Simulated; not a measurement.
# From PBEsol to G0W0: As (buckled honeycomb monolayer)

Aim: the quasiparticle gap of As (buckled honeycomb monolayer), starting from PBEsol.

Program: an electronic-structure code. Level of theory: PBEsol, then G0W0 on it, plane waves, PAW. Results are calculated unless marked as measured.

## Step 1: The structure

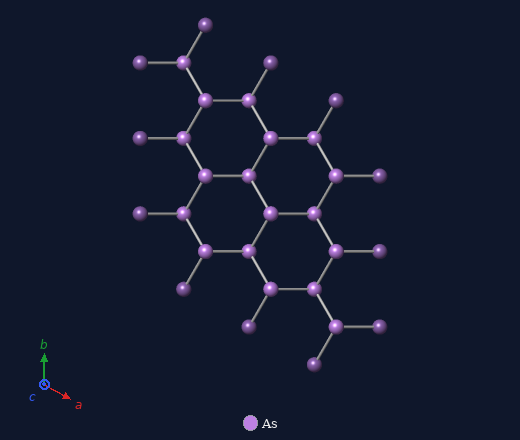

Start, viewed from above; arsenic purple. 3×3×1 cells are drawn. Some periodic images of atoms are drawn too.

The cell holds 2 atoms: 2 As. Cell: a = 3.448 Å, b = 3.448 Å, c = 29.800 Å, α = 90.0°, β = 90.0°, γ = 120.0°. Vacuum lies along c.

The start is a generated structure, not a measured one. The Coulomb interaction is cut off across the vacuum.

## Step 2: Relaxing the structure

Gaps follow bond lengths, so the structure is brought to rest first.

This step: DFT, PBEsol, plane waves, PAW; PAW set soft_1.

The input, input.yaml:

```yaml
crystal:
  lattice:
    - [3.4478941, 0.0, 0.0]
    - [-1.72394705, 2.9859638802, 0.0]
    - [0.0, 0.0, 29.8]
  atoms:
    - { symbol: As, position: [0.3333333333, 0.6666666667, 0.4780566795] }
    - { symbol: As, position: [0.6666666667, 0.3333333333, 0.5219433205] }
  periodic: [true, true, false]
kpoints:
  mp_grid: { grid: [9, 9, 1] }
hamiltonian:
  xc: pbesol
  pseudopotentials: { kind: paw, paw: { folder: soft_1 }, xc_functional: pbe }
scf:
  occupations: { method: fermi_dirac, width: 0.02 }
relax:
  f_tol: 0.01
  max_steps: 100
  cell: {}
```

Run with:

```console
$ dft run input.yaml --threads 4 --pin off --max-ram 17510MiB --backend cpu --events-out ev --progress --plain --runs-dir out
```

Numbers of over 12 decimals in the logs are rounded to 6 here.

Log:

```text
Engine: dft, aarch64-unknown-linux-gnu
Pseudopotentials: kind: paw
Pseudopotential: As, paw, valence charge 15, recommended cutoff 420 eV (normal), soft_1/As.paw
Functional definition: PBEsol
  exchange = pbesol_x
  correlation = pbesol_c
Crystal: 2 atoms, lattice volume = 306.800 Å³
Basis set: ecut = 420 eV, 5943 PW (Γ), exchange–correlation on 48×48×400 points (8 copies of the dense FFT grid, shifted against one another)
Bands: 19, of which v1, the nominal top of the filled ones, is band 15 counted from 1 (14 counted from 0)
Symmetry: 12 space group operations
Space group: P-3m1 (ITA 164), of the structure as read, at distance tolerance 6.7e-5 Å
k-points: 12 of 81
Non-local potential: As, projectors of the file, l = 0: 2, l = 1: 2, l = 2: 3, l = 3: 1
PAW form: soft (Blöchl's): semilocal exchange-correlation on the pseudo side does not see the compensation charge
PAW frozen core: As, regenerated for the run's functional, and the local potential with it (the file was generated under x = pbe(κ = 0.804, μ = 0.219515), c = pbe(β = 0.066725))
PAW one-centre angular grid: As, 590 points (default); XC on 64 Gauss nodes
Initial density: superposition of atomic densities (neutral atoms: chi_scale 0, normalization atom)
Initial wavefunctions: pseudopotential atomic-orbital guess
Functional: x = pbesol(κ = 0.804, μ = 0.123457), c = pbesol(β = 0.046)
iter 1 solved again at ethr=1.11e-3 eV; its pass at ethr=3.10e-3 eV (dr2=3.33e-1 eV) is discarded
SCF iter   1: F=—  HF=-9625.809624 eV  |F-HF|=—  |Δ(HF+E_count)|=         —  Δρ=1.17e-2  dr2=3.33e-1  ethr=1.11e-3  ⟨swp⟩=2.0  Hψ=2014  notcnv=0
preconditioner: auto → none  [insulator: Δε(μ)=1.826 eV  Ē_g=10.283 eV  σ=0.020 eV  W_gap=1.00  n_scr=16 (ndim 8)  ℏωp=6.7 eV  f_vac=0.808  D(μ)=0.00/eV (n_scr^D=0)  ε∞_Penn≈1.4]
SCF iter   2: F=—  HF=-9625.741844 eV  |F-HF|=—  |Δ(HF+E_count)|=   6.78e-2  Δρ=5.26e-3  dr2=5.17e-2  ethr=1.11e-3  ⟨swp⟩=3.1  Hψ=365  notcnv=0
SCF iter   3: F=—  HF=-9625.735105 eV  |F-HF|=—  |Δ(HF+E_count)|=   6.74e-3  Δρ=9.72e-4  dr2=2.93e-3  ethr=1.72e-4  ⟨swp⟩=4.3  Hψ=538  notcnv=0
SCF iter   4: F=—  HF=-9625.734182 eV  |F-HF|=—  |Δ(HF+E_count)|=   9.23e-4  Δρ=3.17e-4  dr2=7.82e-5  ethr=9.77e-6  ⟨swp⟩=3.9  Hψ=555  notcnv=0
SCF iter   5: F=—  HF=-9625.734193 eV  |F-HF|=—  |Δ(HF+E_count)|=   1.02e-5  Δρ=4.11e-5  dr2=1.64e-6  ethr=2.61e-7  ⟨swp⟩=3.3  Hψ=371  notcnv=0
SCF iter   6: F=-9625.734193 eV  HF=-9625.734193 eV  |F-HF|=6.88e-9  |Δ(HF+E_count)|=   1.13e-7  Δρ=1.51e-6  dr2=4.93e-9  ethr=3.33e-10  ⟨swp⟩=7.7  Hψ=1132  notcnv=0
SCF 1 converged in 6 iterations: F = -9625.734193 eV  dr2 = 4.93e-9
  greatest PAW one-centre occupation: 0.999 electrons in one spin orbital (limit 2), on the As atom at site 1 (counted from 0), in its partial waves of l = 2
relax step   1: F+E_penalty+E_count = -9625.73419270 eV  Δ(F+E_penalty+E_count) = +0.000e0 eV  max|allowed force component| = 1.647e0 eV/Å  Δτ_max = 0.0000 Å  P = +3.539 N/m  Ω = 306.800 Å³  fix = [c, alpha, beta]  reactions: c +0.000 N/m  (6 SCF iters, dr2 threshold 1.00e-7 eV, accepted)
[...]
relax step   2: F+E_penalty+E_count = -9625.82989006 eV  Δ(F+E_penalty+E_count) = -9.570e-2 eV  max|allowed force component| = 4.774e-1 eV/Å  Δτ_max = 0.0683 Å  P = +1.151 N/m  Ω = 311.099 Å³  energy of the carried Pulay correction = -1.177e-4 eV  fix = [c, alpha, beta]  reactions: c +0.000 N/m  (6 SCF iters, dr2 threshold 2.00e-7 eV, accepted)
[...]
relax step   3: F+E_penalty+E_count = -9625.85623033 eV  Δ(F+E_penalty+E_count) = -2.634e-2 eV  max|allowed force component| = 2.861e-2 eV/Å  Δτ_max = 0.0236 Å  P = +0.393 N/m  Ω = 320.329 Å³  energy of the carried Pulay correction = -3.649e-4 eV  fix = [c, alpha, beta]  reactions: c +0.000 N/m  (5 SCF iters, dr2 threshold 2.00e-7 eV, accepted)
[...]
relax step   4: F+E_penalty+E_count = -9625.85780804 eV  Δ(F+E_penalty+E_count) = -1.578e-3 eV  max|allowed force component| = 1.458e-2 eV/Å  Δτ_max = 0.0042 Å  P = +0.064 N/m  Ω = 323.704 Å³  energy of the carried Pulay correction = -4.535e-4 eV  fix = [c, alpha, beta]  reactions: c +0.000 N/m  (5 SCF iters, dr2 threshold 2.00e-7 eV, accepted)
[...]
relax step   5: F+E_penalty+E_count = -9625.85783211 eV  Δ(F+E_penalty+E_count) = -2.408e-5 eV  max|allowed force component| = 1.366e-4 eV/Å  Δτ_max = 0.0002 Å  P = +0.002 N/m  Ω = 324.202 Å³  energy of the carried Pulay correction = -4.665e-4 eV  fix = [c, alpha, beta]  reactions: c +0.000 N/m  (4 SCF iters, dr2 threshold 1.33e-8 eV, accepted)
[...]
relax step   6: F+E_penalty+E_count = -9625.85838793 eV  Δ(F+E_penalty+E_count) = -5.558e-4 eV  max|allowed force component| = 2.319e-4 eV/Å  Δτ_max = 0.0000 Å  P = +0.009 N/m  Ω = 324.202 Å³  fix = [c, alpha, beta]  reactions: c +0.000 N/m  stress off target by 8.52e-3 N/m on what of the cell is left free  SCF on the basis re-selected at this cell (its energy is not comparable with the rows above)  (5 SCF iters)
basis re-selected at this cell: Δ(F+E_penalty+E_count) = -5.558e-4 eV, ΔP = +0.006 N/m vs the last step (what re-selecting the basis moved, of the pressure what is left beyond the Pulay correction that the steps carried, after the strain that the cell walked since its last selection, with what the two solves' SCF thresholds leave and, on support functions, any second-order correction that the steps lacked; it is no m [...]
SCF converged after 5 iterations
Free energy (F): -9625.858388 eV
Harris-Foulkes:  -9625.858388 eV  (|F-HF|=1.23e-8)
Internal energy: -9625.858388 eV  (E = F + TS)
E sigma→0 (E₀):  -9625.858388 eV
Fermi energy:    -4.570317 eV
--- Per-component energies (eV) ---
  E_band       = -916.904930
  E_kinetic    = 193.158048
  E_local      = -52533.882659  (includes V_loc(G=0)·N_el)
  E_nonlocal   = -783.329403
  E_hartree    = 26289.757877
  E_xc         = -138.824733
  E_vxc        = -145.805153  (∫ρ·V_xc dr)
  E_paw        = -3942.221849  (= ΣΔE_a)
  E_vpaw       = -226.561910  (= ΣTr[D̂ρ^β])
  E_aug_tail   = -0.000014  (compensation charges beyond the density's cutoff)
  E_ewald      = 21287.551483
  E_core_change = 1.932860  (= ΣΔE_core)
  E_smearing   = -0.000000  (= −TS)
  E_closure    = 0.000000  (closes the sum)
  Σ components = -9625.858388   (vs F -9625.858388, Δ=0.00e0)
--- Forces (eV/Å), atoms counted from 1 ---
  atom   1  As     0.00000000    -0.00000000     0.00023187
  atom   2  As     0.00000000     0.00000000    -0.00023187
  max |Σ_I F_I| component: 0.00e0 eV/Å
--- 2D stress c σ (N/m, compression-positive) ---
        0.008517       0.000000       0.000000
       -0.000000       0.008517      -0.000000
        0.000000      -0.000000       0.000000
  P = ½ c Tr σ = 0.0085 N/m
--- Relaxed structure (5 steps of the walk, 5 accepted, 1 SCFs on fresh bases) ---
  F+E_penalty+E_count = -9625.85838793 eV   max|allowed force component| = 2.319e-4 eV/Å   (the final SCF, on the basis selected at the relaxed cell)
  cell:  # Å, volume = 324.2022 Å³
    - [3.544333, 0, 0]
    - [-1.772166, 3.069482, 0]
    - [0, 0, 29.8]
  atoms:
    - { symbol: As, position: [0.333333, 0.666667, 0.476692] }
    - { symbol: As, position: [0.666667, 0.333333, 0.523308] }
```

The job ended after 5.6 s (4 threads of Arm Neoverse V1, shared host; peak memory 0.55 GiB).

Step by step:

```
step  energy less that of the first step (eV)  largest force component (eV/Å)  volume (Å³)
   1                                   0.0000                          1.6471       306.80
   2                                  -0.0957                          0.4774       311.10
   3                                  -0.1220                          0.0286       320.33
   4                                  -0.1236                          0.0146       323.70
   5                                  -0.1236                          0.0001       324.20
  6*                                  -0.1242                          0.0002       324.20
```

Relaxation steps marked * repeat the geometry before them on a plane-wave basis chosen anew for their cell, so energy and pressure can jump there.

Forces are held to the 12 operations that the run works with; a distortion that breaks them can't arise in this run.

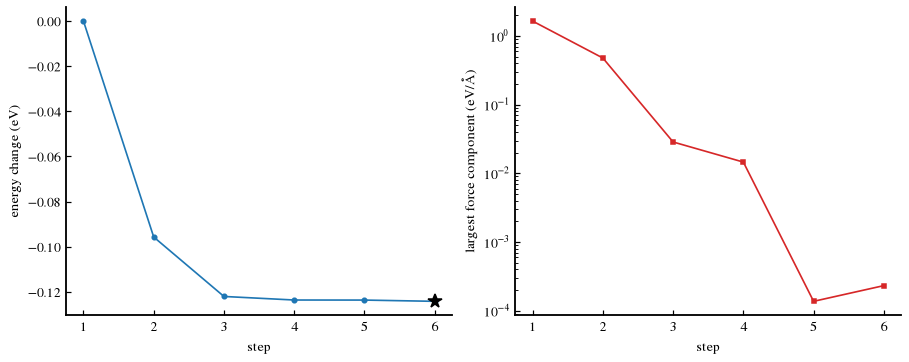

Energy and largest force along the relaxation. Stars mark steps on a basis chosen anew.

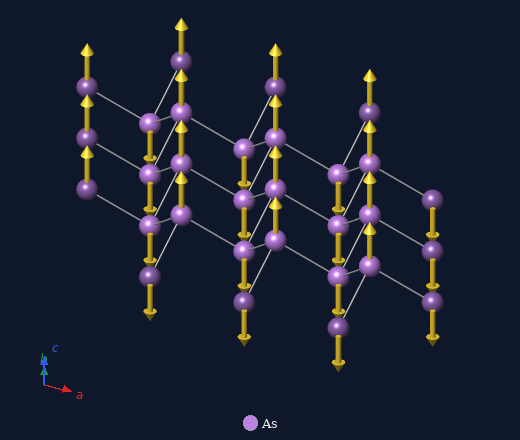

Displacements in the relaxation, exaggerated, measured against the changing cell; the longest in the cell stands for 0.04 Å. 3×3×1 cells are drawn. Some periodic images of atoms are drawn too.

```
cell as run  before  after  change
      a (Å)   3.448  3.544  +2.8 %
      b (Å)   3.448  3.544  +2.8 %
```

The atoms that moved most (Å, along periodic axes as changes of fractional coordinates times the final cell, across vacuum about the mean position):

```
atom     dx     dy      dz  length
 As1  0.000  0.000  -0.041   0.041
 As2  0.000  0.000   0.041   0.041
```

Final coordinates:

```
As
1.0
     3.54433    0.00000    0.00000
    -1.77217    3.06948    0.00000
     0.00000    0.00000   29.80000
As
2
Direct
  0.33333 0.66667 0.47669
  0.66667 0.33333 0.52331
```

## Step 3: Bands along the symmetry lines

Levels along a band path, at the cheap level, show where the edges lie and whether the meshes to come will hold them.

The cell differs from the one that the last finished run ended in (c 29.800 → 26.000 Å).

The input, input.yaml:

```yaml
crystal:
  lattice:
    - [3.5443329079, 0.0, 0.0]
    - [-1.7721664539, 3.0694823377, 0.0]
    - [0.0, 0.0, 26.0]
  atoms:
    - { symbol: As, position: [0.3333333333, 0.6666666667, 0.4732851741] }
    - { symbol: As, position: [0.6666666667, 0.3333333333, 0.5267148259] }
  periodic: [true, true, false]
kpoints:
  mp_grid: { grid: [6, 6, 1] }
  band_path:
    path:
      - [0, 0, 0]
      - [0.5, 0, 0]
      - [0.3333333333333, 0.3333333333333, 0]
      - [0, 0, 0]
    npoints: 10
hamiltonian:
  xc: pbesol
  pseudopotentials: { kind: paw, paw: { folder: soft_1 }, xc_functional: pbe }
scf:
  occupations: { method: fermi_dirac, width: 0.02 }
  n_extra_bands: 4
output:
  eigenvalues: true
  forces: true
  stress: true
  write_density: true
  write_potential: true
  elf: true
  volumetric_format: npy
```

Log:

```text
[...]
Crystal: 2 atoms, lattice volume = 282.861 Å³
Basis set: ecut = 420 eV, 5469 PW (Γ), exchange–correlation on 48×48×360 points (8 copies of the dense FFT grid, shifted against one another)
Bands: 19, of which v1, the nominal top of the filled ones, is band 15 counted from 1 (14 counted from 0)
Symmetry: 12 space group operations
[...]
k-points: 7 of 36
[...]
SCF iter   7: F=-9625.833388 eV  HF=-9625.833388 eV  |F-HF|=4.38e-10  |Δ(HF+E_count)|=   7.09e-8  Δρ=1.11e-6  dr2=1.35e-9  ethr=1.07e-10  ⟨swp⟩=10.7  Hψ=965  notcnv=0
SCF 1 converged in 7 iterations: F = -9625.833388 eV  dr2 = 1.35e-9
[...]
NSCF: frozen V_eff on 31 k-points
WARN: The input density's exchange-correlation potential varies sharply where the density is thin. Do not read a vacuum level from v_tot or v_xc, or from such a field of the output density. On a cell that repeats whose density bears no net charge and no dipole along the vacuum's axis use v_es (v_loc + v_h of the components); under efield.dipole_correction with no amplitude use v_es + v_field, which holds any external [...]
SCF converged after 7 iterations
Free energy (F): -9625.833388 eV
[...]
Internal energy: -9625.833388 eV  (E = F + TS)
E sigma→0 (E₀):  -9625.833388 eV
Fermi energy:    -4.554847 eV
[...]
--- Forces (eV/Å), atoms counted from 1 ---
  atom   1  As    -0.00000000     0.00000000     0.03463434
  atom   2  As     0.00000000    -0.00000000    -0.03463434
  max |Σ_I F_I| component: 6.94e-18 eV/Å
--- 2D stress c σ (N/m, compression-positive) ---
        0.141978      -0.000000       0.000000
       -0.000000       0.141978       0.000000
        0.000000       0.000000       0.000000
  P = ½ c Tr σ = 0.1420 N/m
--- Band table (eV; the first three rows and the last of 7) ---
  k-point 0: bands = [... 11 lower, -12.6500, -6.0558, -5.2837, -5.2837, -3.2012, -1.7438, -1.7438, -0.4684]
  k-point 1: bands = [... 11 lower, -12.5987, -7.6505, -5.9982, -5.8833, -3.0512, -1.0817, -1.0814, 0.0230]
  k-point 2: bands = [... 11 lower, -13.2922, -9.1975, -6.9287, -6.1755, -3.8040, -1.5290, -0.6992, 1.0797]
  k-point 6: bands = [... 11 lower, -15.4071, -9.9707, -7.4493, -7.4493, -3.5033, -0.7322, -0.7322, 2.7654]
```

Elapsed: 2.1 s, on 4 threads; peak memory 0.49 GiB.

In the SCF lines HF is the Harris–Foulkes energy and dr2 the Hartree energy of the density residual, in eV; the loop may stop once dr2 is under the threshold and the program's other checks hold. Hψ counts applications of the Hamiltonian.

This step gave:

| Item | Value |
| --- | --- |
| filled bands | 15 |
| gap | 1.476 eV |
| valence top at | Γ |
| conduction bottom at | k = (0.300, 0.000, 0.000) |
| least direct gap | 2.082 eV |
| cell height | 26.00 Å |
| thickness between outer atoms | 1.389 Å |
| ionisation potential (top face) | 5.284 eV |
| electron affinity (top face) | 3.808 eV |

The gap is indirect, with the least direct gap 0.61 eV higher.

Electronic bands along the path, in eV, zero at the top of the highest nominally filled band:

```
point  band 12  band 13  band 14  band 15  band 16  band 17  band 18  band 19
    Γ    -7.37    -0.77     0.00     0.00     2.08     3.54     3.54     4.82
    M    -9.30    -3.64    -2.00    -1.77     1.87     2.99     4.55     6.14
    K   -10.12    -4.69    -2.17    -2.17     1.78     4.55     4.55     8.05
    Γ    -7.37    -0.77     0.00     0.00     2.08     3.54     3.54     4.82
```

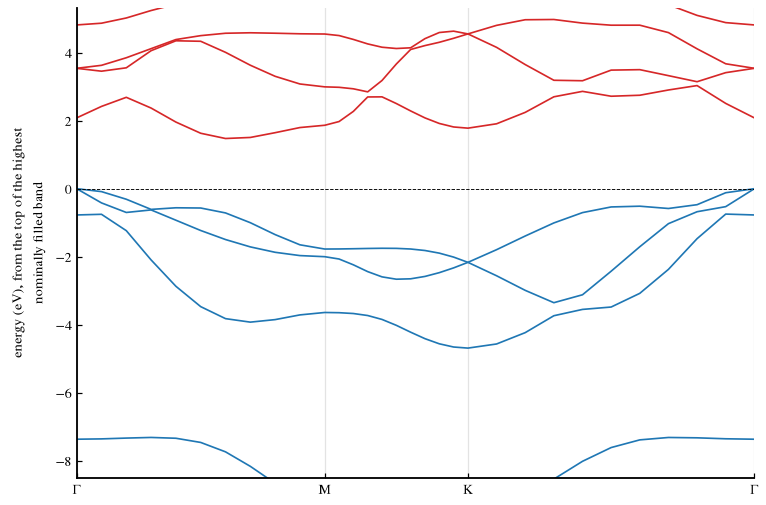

Electronic bands along the path; lines of filled and empty bands in two colours.

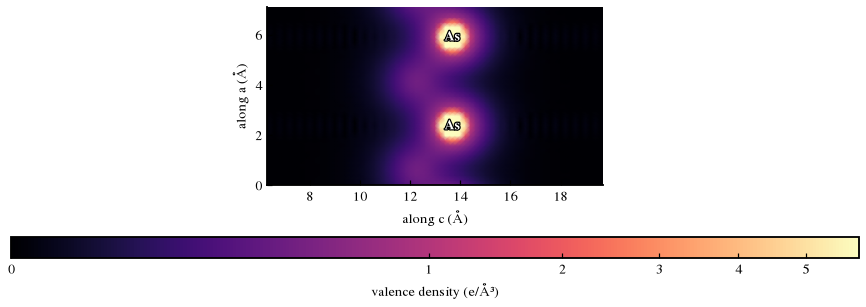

Valence density in the ca plane at fractional y = 0.333, with atoms of As within 0.2 Å of it. It is the smooth field of the valence electrons, not physical close to the nuclei. The colour scale is stretched toward low values. The far vacuum is left out of the map.

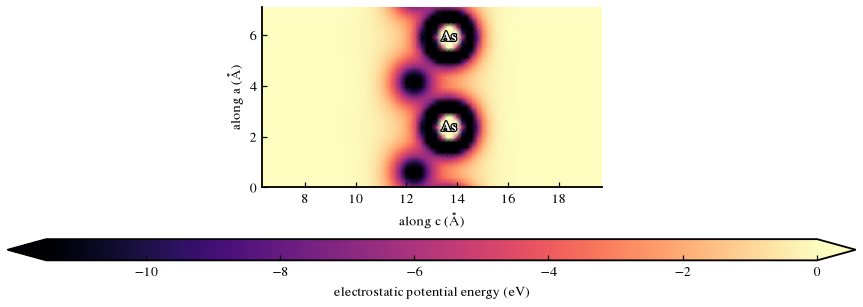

Electrostatic potential energy in the ca plane at fractional y = 0.333, with atoms of As within 0.2 Å of it. With pseudopotentials it is smooth inside the atoms' cores, unlike the true potential. The far vacuum is left out of the map.

(Part 1 of 2 ends here.)

[Paths, hosts, dates, memory and timing lines, banners, echoed tables and standing remarks are left out of the program output.]

[Logs are printed without paths, hosts, clocks, repeated set-up lines and the standing remarks that a program may print on its own settings, such as how far it seeks lower states.]

[Runs of the session that timed out or met a known fault of the program may be left out.]

[Cells called generated may have been cut or substituted from an entry of the Crystallography Open Database or the Materials Project.]

[Hosts, paths, dates, database ids (printed as entryN), source tags and the programs' standing remarks are cut or masked in the printed files.]
